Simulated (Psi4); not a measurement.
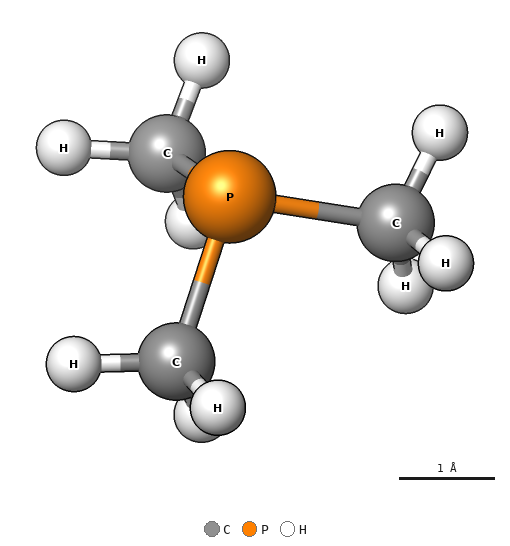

The input geometry (ball-and-stick view, seen at a tilt).

**Molecular dynamics, with input and output: C3H9P (part 1 of 3)**

C3H9P, SMILES CP(C)C, computed with TPSS/6-311G**, RKS, dispersion D3(BJ) (Psi4 1.11).

The geometry comes from this level: PBE0-D4/def2-TZVP.

## Output
```
gradient() will perform analytic gradient computation.

   => Loading Basis Set <=

    Name: 6-311G**
    Role: ORBITAL
    Keyword: BASIS

   => TPSS-D3(BJ): Empirical Dispersion <=

        s6 =       1.000000
        s8 =       1.943500
        a1 =       0.453500
        a2 =       4.475200

         ---------------------------------------------------------
                                   SCF
                              RKS Reference
                        1 Threads,   1525 MiB Core
         ---------------------------------------------------------

  ==> Geometry <==

    Molecular point group: c1
    Full point group: C1

    Geometry (in Angstrom), charge = 0, multiplicity = 1:

       Center              X                  Y                   Z               Mass
    ------------   -----------------  -----------------  -----------------  -----------------
         C           -0.765192900265     1.499755640160    -0.446766475039    12.000000000000
         P            0.417298581342     0.000097035985    -0.357404014258    30.973761998420
         C            0.883747747442    -0.121230370861     1.494227624456    12.000000000000
         C           -0.887317005077    -1.354621289776    -0.397166600861    12.000000000000
         H           -1.210089495942     1.487395425081    -1.438797774286     1.007825032230
         H           -0.344120153299     2.425658985934    -0.151504643834     1.007825032230
         H           -1.479315022302     1.350778672442     0.388524904886     1.007825032230
         H           -0.038621778373    -0.183588174679     2.074317127990     1.007825032230
         H            1.360693514938    -1.120385852497     1.671046758442     1.007825032230
         H            1.521483689647     0.651700995031     1.851136514809     1.007825032230
         H           -0.456981715907    -2.381579390779    -0.094232084474     1.007825032230
         H           -1.332407563760    -1.485528486128    -1.375373671039     1.007825032230
         H           -1.692073447450    -1.032054996844     0.316132278635     1.007825032230

  Running in c1 symmetry.

  Rotational constants: A =      0.19379  B =      0.17462  C =      0.11673 [cm^-1]
  Rotational constants: A =   5809.65657  B =   5234.99573  C =   3499.44824 [MHz]
  Nuclear repulsion =  173.435703205717857

  Charge       = 0
  Multiplicity = 1
  Electrons    = 42
  Nalpha       = 21
  Nbeta        = 21

  ==> Algorithm <==

  SCF Algorithm Type is DF.
  DIIS enabled.
  MOM disabled.
  Fractional occupation disabled.
  Guess Type is SAD.
  Energy threshold   = 1.00e-08
  Density threshold  = 1.00e-08
  Integral threshold = 1.00e-12

  ==> Primary Basis <==

  Basis Set: 6-311G**
    Blend: 6-311G**
    Number of shells: 72
    Number of basis functions: 134
    Number of Cartesian functions: 138
    Spherical Harmonics?: true
    Max angular momentum: 2

  ==> DFT Potential <==

   => LibXC <=

    Version 7.1.2

   => Composite Functional: TPSS-D3BJ2B <=

    TPSS Meta-GGA XC Functional

    Deriv               =              1
    GGA                 =           TRUE
    Meta                =           TRUE

    Exchange Hybrid     =          FALSE
    MP2 Hybrid          =          FALSE

   => Exchange Functionals <=

    1.0000   XC_MGGA_X_TPSS

   => Correlation Functionals <=

    1.0000   XC_MGGA_C_TPSS

   => LibXC Density Thresholds  <==

    XC_MGGA_C_TPSS:  1.00E-15
    XC_MGGA_X_TPSS:  1.00E-15

   => Molecular Quadrature <=

    Radial Scheme          =       TREUTLER
    Pruning Scheme         =           NONE
    Nuclear Scheme         =       TREUTLER

    Blocking Scheme        =         OCTREE
    BS radius alpha        =              1
    Pruning alpha          =              1
    Radial Points          =             75
    Spherical Points       =            302
    Total Points           =         278826
    Total Blocks           =           2096
    Max Points             =            256
    Max Functions          =            134
    Weights Tolerance      =       1.00E-15

   => Loading Basis Set <=

    Name: (6-311G** AUX)
    Role: JKFIT
    Keyword: DF_BASIS_SCF

  ==> Integral Setup <==

  DFHelper Memory: AOs need 0.090 GiB; user supplied 0.090 GiB.
  SCF_SUBTYPE=INCORE selected. In-core MEM_DF algorithm will be used.
  Using in-core AOs.

  ==> MemDFJK: Density-Fitted J/K Matrices <==

    J tasked:                   Yes
    K tasked:                    No
    wK tasked:                   No
    Memory [MiB]:                91
    Algorithm:                 Core
    Schwarz Cutoff:           1E-12
    Mask sparsity (%):       1.3923
    Fitting Condition:        1E-10

   => Auxiliary Basis Set <=

  Basis Set: (6-311G** AUX)
    Blend: CC-PVTZ-JKFIT
    Number of shells: 202
    Number of basis functions: 628
    Number of Cartesian functions: 748
    Spherical Harmonics?: true
    Max angular momentum: 4

  Cached 50.0% of DFT collocation blocks in 0.992 [GiB].

  Minimum eigenvalue in the overlap matrix is 5.2276855309E-03.
  Reciprocal condition number of the overlap matrix is 7.7314520433E-04.
    Using symmetric orthogonalization.

  ==> Pre-Iterations <==

  SCF Guess: Superposition of Atomic Densities via on-the-fly atomic UHF (no occupation information).

   -------------------------
    Irrep   Nso     Nmo
   -------------------------
     A        134     134
   -------------------------
    Total     134     134
   -------------------------

  ==> Iterations <==

                           Total Energy        Delta E     RMS |[F,P]|

   @DF-RKS iter SAD:  -460.30828769790185   -4.60308e+02   0.00000e+00
   @DF-RKS iter   1:  -460.46815809564276   -1.59870e-01   9.10020e-03 ADIIS/DIIS
   @DF-RKS iter   2:  -459.70448747440111    7.63671e-01   1.13158e-02 ADIIS/DIIS
   @DF-RKS iter   3:  -461.16983525446460   -1.46535e+00   1.16327e-03 ADIIS/DIIS
   @DF-RKS iter   4:  -461.17970811759659   -9.87286e-03   3.43172e-04 ADIIS/DIIS
   @DF-RKS iter   5:  -461.18076098891532   -1.05287e-03   1.10612e-04 ADIIS/DIIS
   @DF-RKS iter   6:  -461.18088340037497   -1.22411e-04   4.25190e-05 DIIS
   @DF-RKS iter   7:  -461.18089972213545   -1.63218e-05   1.35942e-05 DIIS
   @DF-RKS iter   8:  -461.18090137697925   -1.65484e-06   5.35478e-06 DIIS
   @DF-RKS iter   9:  -461.18090165861804   -2.81639e-07   5.40614e-07 DIIS
   @DF-RKS iter  10:  -461.18090166136466   -2.74662e-09   9.88552e-08 DIIS
   @DF-RKS iter  11:  -461.18090166141883   -5.41718e-11   6.92727e-08 DIIS
   @DF-RKS iter  12:  -461.18090166146857   -4.97380e-11   1.04538e-08 DIIS
   @DF-RKS iter  13:  -461.18090166147050   -1.93268e-12   2.50147e-09 DIIS
  Energy and wave function converged.

  ==> Post-Iterations <==

   Electrons on quadrature grid:
      Ntotal   =   41.9999482288 ; deviation = -5.177e-05

    Orbital Energies [Eh]
    ---------------------

    Doubly Occupied:

       1A    -76.568555     2A     -9.992083     3A     -9.985310
       4A     -9.984287     5A     -6.352071     6A     -4.530733
       7A     -4.530515     8A     -4.524600     9A     -0.697683
      10A     -0.641737    11A     -0.633710    12A     -0.484405
      13A     -0.401175    14A     -0.392475    15A     -0.385824
      16A     -0.358012    17A     -0.352516    18A     -0.344580
      19A     -0.299462    20A     -0.292743    21A     -0.189973

    Virtual:

      22A      0.021914    23A      0.025177    24A      0.029119
      25A      0.060428    26A      0.077816    27A      0.083319
      28A      0.089829    29A      0.099055    30A      0.102154
      31A      0.125642    32A      0.135992    33A      0.137689
      34A      0.189865    35A      0.195068    36A      0.199595
      37A      0.232837    38A      0.238800    39A      0.290590
      40A      0.363462    41A      0.368650    42A      0.387627
      43A      0.409317    44A      0.419049    45A      0.441204
      46A      0.522281    47A      0.545222    48A      0.558906
      49A      0.563842    50A      0.570906    51A      0.577095
      52A      0.608198    53A      0.614164    54A      0.625323
      55A      0.652624    56A      0.666579    57A      0.696136
      58A      0.704298    59A      0.797622    60A      0.815728
      61A      0.820039    62A      0.873171    63A      0.901898
      64A      1.017381    65A      1.067155    66A      1.076842
      67A      1.087191    68A      1.104342    69A      1.135264
      70A      1.394626    71A      1.423955    72A      1.427427
      73A      1.482121    74A      1.489797    75A      1.499720
      76A      1.505361    77A      1.517900    78A      1.527374
      79A      1.542644    80A      1.555606    81A      1.565160
      82A      1.650682    83A      1.674637    84A      1.688865
      85A      1.694399    86A      1.720568    87A      1.734575
      88A      1.806648    89A      1.816801    90A      1.831398
      91A      1.964236    92A      1.965392    93A      1.997913
      94A      2.108721    95A      2.132561    96A      2.139693
      97A      2.159729    98A      2.167384    99A      2.181391
     100A      2.288466   101A      2.331290   102A      2.369950
     103A      2.404301   104A      2.435940   105A      2.448748
     106A      2.458103   107A      2.473904   108A      2.492271
     109A      2.517331   110A      2.535917   111A      2.560077
     112A      2.601419   113A      2.625072   114A      2.706037
     115A      2.757260   116A      2.873217   117A      2.900861
     118A      2.993592   119A      3.160689   120A      3.199661
     121A      3.656409   122A      3.673596   123A      3.677287
     124A      3.735976   125A      3.851382   126A      3.883767
     127A      6.864780   128A     13.832937   129A     13.842903
     130A     13.877877   131A     23.822210   132A     23.889272
     133A     23.906251   134A    163.034025

    Final Occupation by Irrep:
              A
    DOCC [    21 ]
    NA   [    21 ]
    NB   [    21 ]

  @DF-RKS Final Energy:  -461.18090166147050

   => Energetics <=

    Nuclear Repulsion Energy =            173.4357032057178571
    One-Electron Energy =                -975.9794982432647430
    Two-Electron Energy =                 384.3076970663875613
    DFT Exchange-Correlation Energy =     -42.9321085559655060
    Empirical Dispersion Energy =          -0.0126951343455955
    VV10 Nonlocal Energy =                  0.0000000000000000
    Total Energy =                       -461.1809016614705001

Computation Completed

Properties will be evaluated at   0.000000,   0.000000,   0.000000 [a0]

Properties computed using the SCF density matrix

 Multipole Moments:

 ------------------------------------------------------------------------------------
     Multipole            Electronic (a.u.)      Nuclear  (a.u.)        Total (a.u.)
 ------------------------------------------------------------------------------------

 L = 1.  Multiply by 2.5417464519 to convert [e a0] to [Debye]
 Dipole X            :          3.3749004           -3.8258001           -0.4508997
 Dipole Y            :          0.2947609           -0.2697081            0.0250527
 Dipole Z            :         -2.9696108            3.3674097            0.3977989
 Magnitude           :                                                    0.6018157

 ------------------------------------------------------------------------------------

	total time  =         43 seconds =       0.72 minutes

         ------------------------------------------------------------
                                   SCF GRAD
         ------------------------------------------------------------

  ==> Geometry <==

    Molecular point group: c1
    Full point group: C1

    Geometry (in Angstrom), charge = 0, multiplicity = 1:

       Center              X                  Y                   Z               Mass
    ------------   -----------------  -----------------  -----------------  -----------------
         C           -0.765192900265     1.499755640160    -0.446766475039    12.000000000000
         P            0.417298581342     0.000097035985    -0.357404014258    30.973761998420
         C            0.883747747442    -0.121230370861     1.494227624456    12.000000000000
         C           -0.887317005077    -1.354621289776    -0.397166600861    12.000000000000
         H           -1.210089495942     1.487395425081    -1.438797774286     1.007825032230
         H           -0.344120153299     2.425658985934    -0.151504643834     1.007825032230
         H           -1.479315022302     1.350778672442     0.388524904886     1.007825032230
         H           -0.038621778373    -0.183588174679     2.074317127990     1.007825032230
         H            1.360693514938    -1.120385852497     1.671046758442     1.007825032230
         H            1.521483689647     0.651700995031     1.851136514809     1.007825032230
         H           -0.456981715907    -2.381579390779    -0.094232084474     1.007825032230
         H           -1.332407563760    -1.485528486128    -1.375373671039     1.007825032230
         H           -1.692073447450    -1.032054996844     0.316132278635     1.007825032230

  Nuclear repulsion =  173.435703205717857

  ==> Basis Set <==

  Basis Set: 6-311G**
    Blend: 6-311G**
    Number of shells: 72
    Number of basis functions: 134
    Number of Cartesian functions: 138
    Spherical Harmonics?: true
    Max angular momentum: 2

  ==> DFJKGrad: Density-Fitted SCF Gradients <==

    Gradient:                    1
    J tasked:                  Yes
    K tasked:                   No
    wK tasked:                  No
    Integrals threads:           1
    Memory [MiB]:             1144
    Schwarz Cutoff:          1E-12
    Fitting Condition:       1E-10

   => Auxiliary Basis Set <=

  Basis Set: (6-311G** AUX)
    Blend: CC-PVTZ-JKFIT
    Number of shells: 202
    Number of basis functions: 628
    Number of Cartesian functions: 748
    Spherical Harmonics?: true
    Max angular momentum: 4

  ==> DFT Potential <==

   => LibXC <=

    Version 7.1.2

   => Composite Functional: TPSS-D3BJ2B <=

    TPSS Meta-GGA XC Functional

    Deriv               =              1
    GGA                 =           TRUE
    Meta                =           TRUE

    Exchange Hybrid     =          FALSE
    MP2 Hybrid          =          FALSE

   => Exchange Functionals <=

    1.0000   XC_MGGA_X_TPSS

   => Correlation Functionals <=

    1.0000   XC_MGGA_C_TPSS

   => LibXC Density Thresholds  <==

    XC_MGGA_C_TPSS:  1.00E-15
    XC_MGGA_X_TPSS:  1.00E-15

   => Molecular Quadrature <=

    Radial Scheme          =       TREUTLER
    Pruning Scheme         =           NONE
    Nuclear Scheme         =       TREUTLER

    Blocking Scheme        =         OCTREE
    BS radius alpha        =              1
    Pruning alpha          =              1
    Radial Points          =             75
    Spherical Points       =            302
    Total Points           =         278826
    Total Blocks           =           2096
    Max Points             =            256
    Max Functions          =            134
    Weights Tolerance      =       1.00E-15

  -Total Gradient:
     Atom            X                  Y                   Z
    ------   -----------------  -----------------  -----------------
       1        0.005683002740     0.037085368062    -0.028778530163
       2       -0.013854069585    -0.003099848353     0.003545133662
       3        0.021323690506     0.034059063929     0.014564617258
       4       -0.002639787523     0.012481365120    -0.028024099304
       5        0.004438368099    -0.005136228349    -0.000527910001
       6       -0.020790497133    -0.021431782314     0.007435179449
       7        0.009312835570     0.003686216738     0.012851032648
       8        0.003832904513    -0.006916612666    -0.006015031442
       9        0.000309396542    -0.014228821623     0.007169860860
      10       -0.011105255156    -0.015416912554    -0.003138488709
      11        0.010082106198    -0.030070429419     0.005030292277
      12        0.000718618425    -0.002895610509     0.008446027153
      13       -0.007303545726     0.011878831372     0.007443121935

	total time  =          5 seconds =       0.08 minutes
```

Run time: the Psi4 run behind this (13 atoms in its input) took 20 min of wall time on one thread of AMD EPYC 7B13 (Zen 3). The host was shared with other jobs.
